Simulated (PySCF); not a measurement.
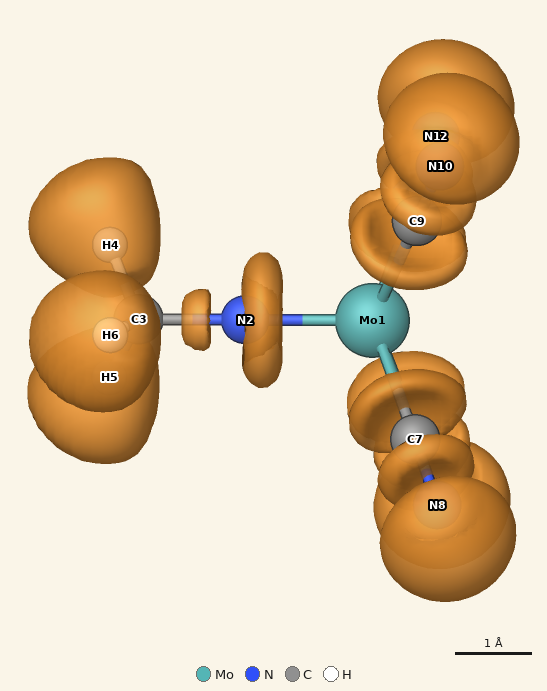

Figure 1: C₅H₃MoN₅ (SMILES C[N]=[Mo-]([C]#N)([C]#N)([C]#N)[C]#N) (charge −1, doublet). Isosurface of the ELF at 0.8 (orange), seen from one side. Only the valence region is drawn (cores and ρ < 0.01 e/Å³ removed).

Geometry: PBE0-D3(BJ)/def2-SVP.

These are results of PBE0/pcH-1 Mo:dyall-v2z, SCF density, gas phase, X2C (PySCF), not measurements.

The calculation's input:

```
{"job": {"kind": "hepr", "xc": "PBE0", "basis": {"default": "pcH-1", "Mo": "dyall-v2z"}, "rel": "so"}, "charge": -1, "multiplicity": 2}
Mo    -0.002605     0.001889    -0.682311
N      0.001909    -0.006679     1.002257
C      0.004319    -0.018777     2.413654
H     -0.953887     0.366248     2.799137
H      0.148630    -1.046752     2.784513
H      0.821054     0.613703     2.798377
C      2.049801    -0.000983    -1.250216
N      3.179304    -0.003166    -1.540652
C      0.005144     2.058345    -1.237243
N      0.009564     3.189235    -1.522215
C     -2.058932     0.015723    -1.235446
N     -3.190757     0.023113    -1.516972
C     -0.013119    -2.052091    -1.243581
N     -0.019857    -3.183629    -1.526082
```

Launched as:

```sh
OMP_NUM_THREADS=1 python heavy_run.py task.json out
```

> Where are the electrons localised?

At this value the surface marks out five regions between bonded C–N atoms (shared pairs), three regions around hydrogen nuclei, four lobes of the valence shell of C pointing towards Mo (polar bonds), four lobes on N, pointing away from the bonds (non-bonding electrons) and one region wrapped around N (its valence shell).

Values along the shortest contacts:
C–N (1.17 Å): the ELF peaks at about 0.90 between the atoms; a multiple bond. Mo–N (1.68 Å): the ELF peaks at about 0.75 in the valence shell of N, 0.5 Å from its nucleus, and drops to about 0.35 between the two atoms.

The PySCF run behind this (14 atoms in its input) needed 23 min of wall time on one thread of Arm Neoverse V2, with a peak memory of 2.2 GiB. The host was shared with other jobs.
